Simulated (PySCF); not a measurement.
# C8H12: a tour of settings

Which settings matter for C8H12 (`C=C[C@@H]1CC12CCC2`)?

The runs use PySCF 2.14.0, with density-fitted response routines of our own; the level of theory stands in each step. All values are computed, except where a source is named. Atoms are numbered from 0 throughout.

**1. The molecule as given**

20 atoms, charge 0, multiplicity 1; geometry from: GFN2-xTB.

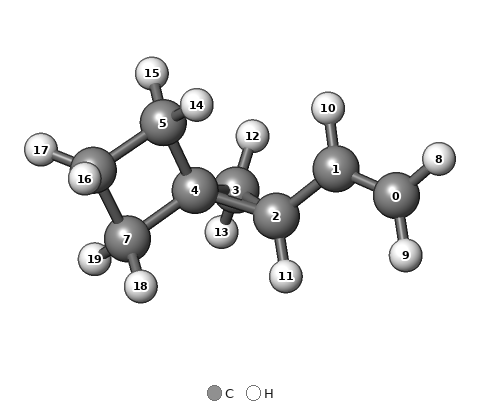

As it starts; carbon grey, hydrogen white, atoms numbered.

**2. NMR shieldings: PBE0/pcSseg-1**

What the job is given:

```
{"job": {"kind": "nmr", "xc": "PBE0", "basis": "pcSseg-1"}, "charge": 0, "multiplicity": 1}
C      3.026185    -0.509089     0.667503
C      2.008135    -0.250788    -0.137207
C      0.702740    -0.915959    -0.058117
C     -0.085852    -1.163216    -1.326718
C     -0.557929    -0.143680    -0.350977
C     -0.692068     1.353911    -0.576590
C     -2.014085     1.323953     0.212090
C     -1.842173    -0.185586     0.460137
H      3.968597     0.002797     0.577127
H      2.955876    -1.248738     1.448216
H      2.104207     0.495484    -0.915338
H      0.631393    -1.674235     0.713777
H      0.345118    -0.819664    -2.255906
H     -0.630237    -2.092093    -1.412036
H      0.093566     1.949770    -0.113615
H     -0.789363     1.649143    -1.621021
H     -2.011109     1.930311     1.114832
H     -2.889757     1.578249    -0.380629
H     -1.702487    -0.457490     1.505619
H     -2.625904    -0.812403     0.036122
```

With the program's defaults for keys left out, this is: GIAO PBE0/pcSseg-1 NMR shielding, non-relativistic, gas phase.

Run with:

```
> OMP_NUM_THREADS=1 python probes_run.py task.json out
```

One launch serves the whole session: the jobs run in the order shown.

The program printed:

```text
coarse grid: 16128 points
cycle   1  E = -311.4722821356  dE =  1.188e+00  |g| = 4.191e-01  |ddm| = 4.030e+00
cycle   2  E = -311.4718094037  dE =  4.727e-04  |g| = 4.399e-01  |ddm| = 8.405e-01
cycle   3  E = -311.5231202899  dE = -5.131e-02  |g| = 4.322e-02  |ddm| = 4.521e-01
cycle   4  E = -311.5233596513  dE = -2.394e-04  |g| = 2.798e-02  |ddm| = 6.555e-02
cycle   5  E = -311.5235456716  dE = -1.860e-04  |g| = 4.883e-03  |ddm| = 2.850e-02
cycle   6  E = -311.5235502925  dE = -4.621e-06  |g| = 2.257e-03  |ddm| = 5.576e-03
final grid: 154128 points
cycle   7  E = -311.5747762381  dE = -4.941e-05  |g| = 9.480e-03  |ddm| = 4.374e-02
cycle   8  E = -311.5747668340  dE =  9.404e-06  |g| = 1.141e-02  |ddm| = 1.865e-02
cycle   9  E = -311.5747995500  dE = -3.272e-05  |g| = 1.379e-03  |ddm| = 1.022e-02
cycle  10  E = -311.5748000077  dE = -4.578e-07  |g| = 2.592e-04  |ddm| = 1.419e-03
cycle  11  E = -311.5748000210  dE = -1.323e-08  |g| = 1.322e-04  |ddm| = 3.962e-04
cycle  12  E = -311.5748000252  dE = -4.266e-09  |g| = 2.278e-05  |ddm| = 1.336e-04
cycle  13  E = -311.5748000253  dE = -1.180e-10  |g| = 5.740e-06  |ddm| = 2.562e-05
converged SCF energy = -311.5748000253

GIAO shielding tensors (ppm)
atom      isotropic    diamagn.    paramagn.     s11        s22        s33       span
  0 C       68.326     252.916    -184.590    -45.279     89.526    160.731    206.009
  1 C       37.857     253.872    -216.015    -85.246     49.381    149.435    234.681
  2 C      152.321     249.290     -96.969    115.131    145.722    196.109     80.979
  3 C      160.849     253.930     -93.081    134.103    162.041    186.404     52.301
  4 C      161.716     251.134     -89.418    128.130    150.855    206.162     78.032
  5 C      160.045     246.557     -86.513    142.630    156.195    181.308     38.678
  6 C      170.975     253.464     -82.489    164.083    166.024    182.818     18.735
  7 C      155.500     247.097     -91.597    137.803    147.376    181.321     43.519
  8 H       26.441      28.572      -2.131     22.946     25.428     30.948      8.002
  9 H       26.259      31.259      -5.000     22.474     25.503     30.800      8.326
 10 H       26.371      32.230      -5.860     23.090     24.711     31.311      8.222
 11 H       30.507      34.034      -3.527     24.915     29.550     37.056     12.142
 12 H       31.379      32.930      -1.552     26.555     28.807     38.775     12.220
 13 H       30.886      32.827      -1.941     26.186     27.591     38.880     12.694
 14 H       29.374      31.472      -2.099     25.198     28.685     34.237      9.039
 15 H       29.666      30.777      -1.111     25.842     27.577     35.578      9.736
 16 H       29.635      30.372      -0.737     26.163     26.782     35.961      9.798
 17 H       29.558      29.766      -0.208     26.188     26.558     35.926      9.738
 18 H       29.449      31.267      -1.818     25.576     27.781     34.988      9.412
 19 H       29.533      30.630      -1.097     25.842     27.371     35.386      9.544
```

Wall time 31 s (1 thread of Arm Neoverse V2, shared host); peak memory 1 GiB.

The references, computed at this level on geometries of the same kind, shield at (ppm): ¹H TMS 31.72, ¹³C TMS 186.9. Their shielding less the atom's gives the shift. The references are single molecules in the gas phase.

```csv
atoms,environment,σ (ppm),δ (ppm),δ scaled to CDCl3
C1,alkene CH,37.9,149.1,143.6
C0,terminal =CH2 carbon,68.3,118.6,113.8
C2,three-membered-ring carbon,152.3,34.6,31.9
C7,sp3 CH2 in a ring,155.5,31.4,28.8
C5,sp3 CH2 in a ring,160.0,26.9,24.3
C3,three-membered-ring carbon,160.8,26.1,23.5
C4,three-membered-ring carbon,161.7,25.2,22.7
C6,sp3 CH2 in a ring,171.0,15.9,13.7
H9,hydrogen on a terminal =CH2 carbon,26.26,5.46,5.25
H10,hydrogen on an alkene CH,26.37,5.35,5.15
H8,hydrogen on a terminal =CH2 carbon,26.44,5.28,5.08
H14,hydrogen on an sp3 CH2 in a ring,29.37,2.34,2.31
H18,hydrogen on an sp3 CH2 in a ring,29.45,2.27,2.24
H19,hydrogen on an sp3 CH2 in a ring,29.53,2.18,2.16
H17,hydrogen on an sp3 CH2 in a ring,29.56,2.16,2.14
H16,hydrogen on an sp3 CH2 in a ring,29.64,2.08,2.07
H15,hydrogen on an sp3 CH2 in a ring,29.67,2.05,2.04
H11,hydrogen on a three-membered-ring carbon,30.51,1.21,1.25
H13,hydrogen on a three-membered-ring carbon,30.89,0.83,0.89
H12,hydrogen on a three-membered-ring carbon,31.38,0.34,0.42
```

The scaled column applies a straight-line fit of computed shieldings to shifts measured in CDCl3 (root-mean-square error 0.16 ppm for H, 1.9 ppm for C).

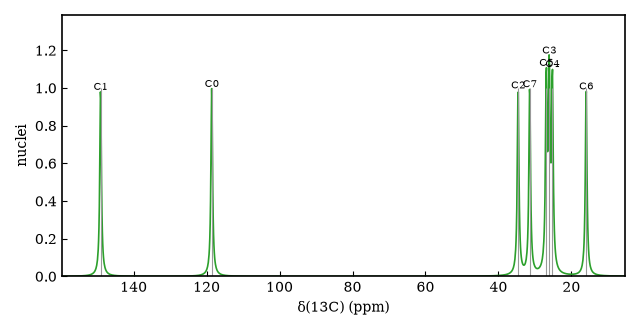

¹³C lines at the computed shifts, without couplings. Lines are broadened to a width of 0.53 ppm (Lorentzian).

Charges from the same density, by scheme (e):

```csv
atoms,Mulliken,IAO,Hirshfeld,ESP fit
C0,-0.15,-0.34,-0.12,-0.57
C1,-0.13,-0.12,-0.04,0.00
C2,-0.19,-0.14,-0.04,-0.09
C3,-0.06,-0.30,-0.09,-0.42
C4,-0.41,0.02,0.01,0.25
C5,-0.09,-0.27,-0.07,-0.09
C6,-0.24,-0.26,-0.07,-0.16
C7,-0.08,-0.27,-0.07,-0.10
```

Hirshfeld charges:

C0 -0.12; C1 -0.04; C2 -0.04; C3 -0.09; C4 0.01; C5 -0.07; C6 -0.07; C7 -0.07; H8 0.04; H9 0.04; H10 0.05; H11 0.05; H12 0.05; H13 0.05; H14 0.04; H15 0.04; H16 0.04; H17 0.04; H18 0.04; H19 0.04

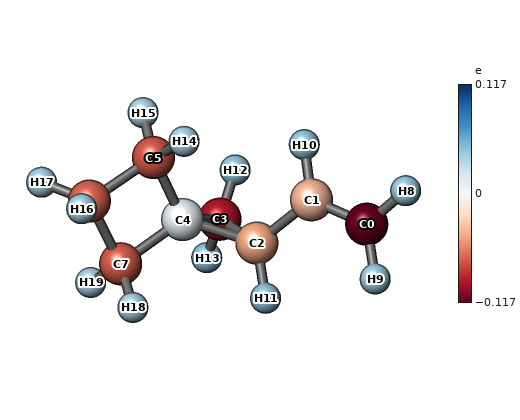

Hirshfeld charges, as colours on the atoms.

Mayer bond orders: C0–C1 1.96, C1–C2 1.04, C2–C3 0.93, C3–C4 0.92, C4–C5 1.00, C5–C6 1.06, C6–C7 1.05, C4–C2 0.86, C7–C4 1.00.

Ring of atoms C2, C3, C4: NICS(0) -42.8, NICS(1) -8.4, NICS(1)zz -20.1 ppm (means of both faces).

In rings of three or four atoms NICS is ruled by the nearby σ bonds, so it says little on aromaticity.

Ring of atoms C4, C5, C6, C7: NICS(0) 1.3, NICS(1) 0.9, NICS(1)zz 4.5 ppm (means of both faces).

The fields below are evaluated on a grid from the run's orbitals.

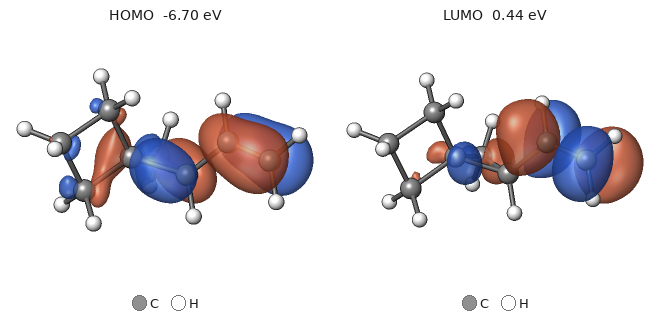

PBE0/pcSseg-1 orbitals near the gap, drawn at the value that encloses 70 % of each; the two colours are the two signs.

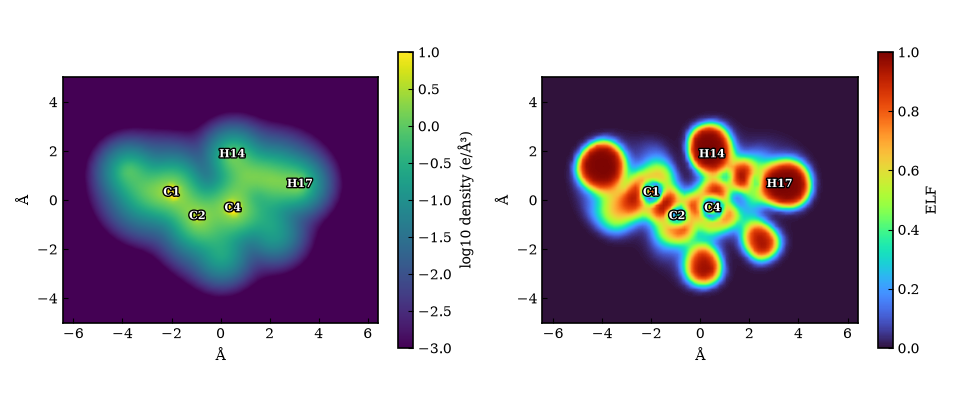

Density (left) and ELF (right) in a plane through or near 5 of the atoms.

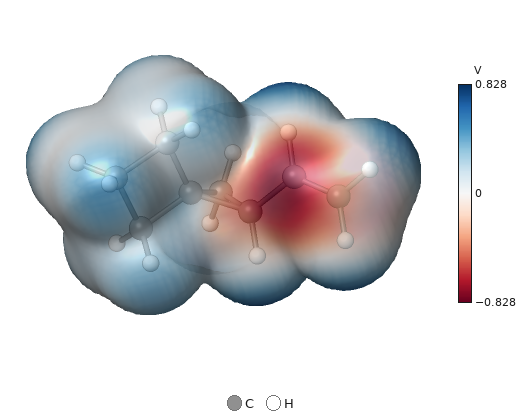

Electrostatic potential on the surface of density 0.002 e/bohr³; red is low, blue high. It runs from -0.83 V near C0 to 0.64 V near H10.

**3. TDDFT and polarisability: PBE0/def2-SVPD**

The job, as its differences from that of step 2:

```diff
@@ -1,2 +1,2 @@
-{"job": {"kind": "nmr", "xc": "PBE0", "basis": "pcSseg-1"}, "charge": 0, "multiplicity": 1}
+{"job": {"kind": "uv", "xc": "PBE0", "basis": "def2-SVPD", "nstates": 6, "ntriplets": 2}, "charge": 0, "multiplicity": 1}
 C      3.026185    -0.509089     0.667503
```

With the program's defaults for keys left out, this is: TDDFT PBE0/def2-SVPD, vertical, gas phase, core orbitals frozen in the response.

The program printed:

```text
coarse grid: 16128 points
cycle   1  E = -311.3127898881  dE =  1.108e+00  |g| = 4.015e-01  |ddm| = 1.116e+01
cycle   2  E = -311.3116635805  dE =  1.126e-03  |g| = 4.241e-01  |ddm| = 2.610e+00
cycle   3  E = -311.3608662492  dE = -4.920e-02  |g| = 4.242e-02  |ddm| = 1.079e+00
cycle   4  E = -311.3610869475  dE = -2.207e-04  |g| = 2.935e-02  |ddm| = 2.161e-01
cycle   5  E = -311.3612965747  dE = -2.096e-04  |g| = 4.859e-03  |ddm| = 9.851e-02
cycle   6  E = -311.3613013681  dE = -4.793e-06  |g| = 2.256e-03  |ddm| = 1.663e-02
final grid: 154128 points
cycle   7  E = -311.4114745549  dE = -5.190e-05  |g| = 9.111e-03  |ddm| = 3.508e-01
cycle   8  E = -311.4114650288  dE =  9.526e-06  |g| = 1.105e-02  |ddm| = 4.757e-02
cycle   9  E = -311.4114966086  dE = -3.158e-05  |g| = 1.358e-03  |ddm| = 2.422e-02
cycle  10  E = -311.4114970643  dE = -4.557e-07  |g| = 2.529e-04  |ddm| = 4.088e-03
cycle  11  E = -311.4114970774  dE = -1.305e-08  |g| = 1.303e-04  |ddm| = 1.067e-03
cycle  12  E = -311.4114970816  dE = -4.210e-09  |g| = 2.603e-05  |ddm| = 4.351e-04
cycle  13  E = -311.4114970818  dE = -1.639e-10  |g| = 5.718e-06  |ddm| = 1.019e-04
converged SCF energy = -311.4114970818

Static polarisability (au): isotropic 92.426, principal 80.083 82.477 114.719

Singlet excitations
state   eV       nm        f      main configurations
  1   6.4824    191.3   0.44921   H->L 0.92
  2   6.6294    187.0   0.03184   H->L+1 0.86
  3   6.9149    179.3   0.00420   H->L+3 0.51, H->L+2 0.38
  4   6.9852    177.5   0.02087   H-1->L 0.89
  5   7.0555    175.7   0.00299   H->L+2 0.46, H->L+3 0.30, H->L+1 0.11
  6   7.1716    172.9   0.00373   H->L+4 0.85

Triplet excitations (Tamm-Dancoff, eV): 4.2226 6.5466
```

It took 47 s on 1 thread of Arm Neoverse V2, shared host; peak memory 1 GiB.

Frontier orbitals and where they lie:

```csv
orbital,eV,atoms
HOMO−3,-8.75,"C1 19 %, C2 15 %, C6 12 %"
HOMO−2,-8.67,"C5 23 %, C7 21 %, C4 17 %"
HOMO−1,-7.75,"C3 26 %, C4 22 %, C2 8 %"
HOMO,-6.72,"C0 28 %, C1 20 %, C2 15 %"
LUMO,0.35,"C0 32 %, C1 30 %, H9 6 %"
LUMO+1,0.90,"C6 13 %, C7 11 %, C5 10 %"
LUMO+2,1.29,"H11 16 %, C2 9 %, H13 9 %"
```

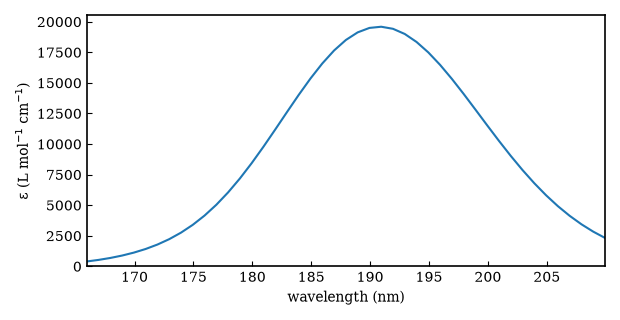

Absorption spectrum: each of the 6 states is a Gaussian band of 0.4 eV half-width at 1/e. Beyond the last state computed it falls off for lack of states.

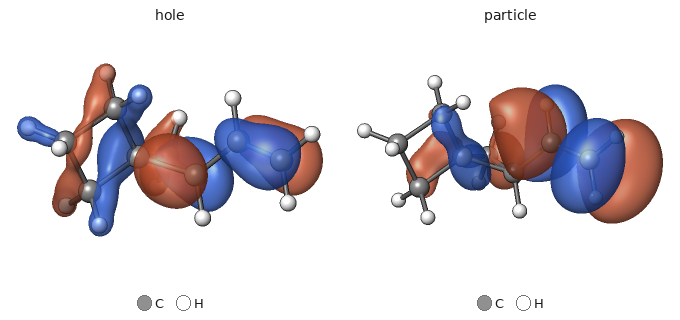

Leading natural transition orbitals of singlet state 1: the electron leaves the hole (left) for the particle orbital (right).

Further results of this job:

```csv
property,computed
dipole moment (D),0.71
polarisability (Å³),13.70
HOMO–LUMO gap (eV),7.07
−ε(HOMO) (eV),6.72
```

(Part 1 of 3 ends here.)
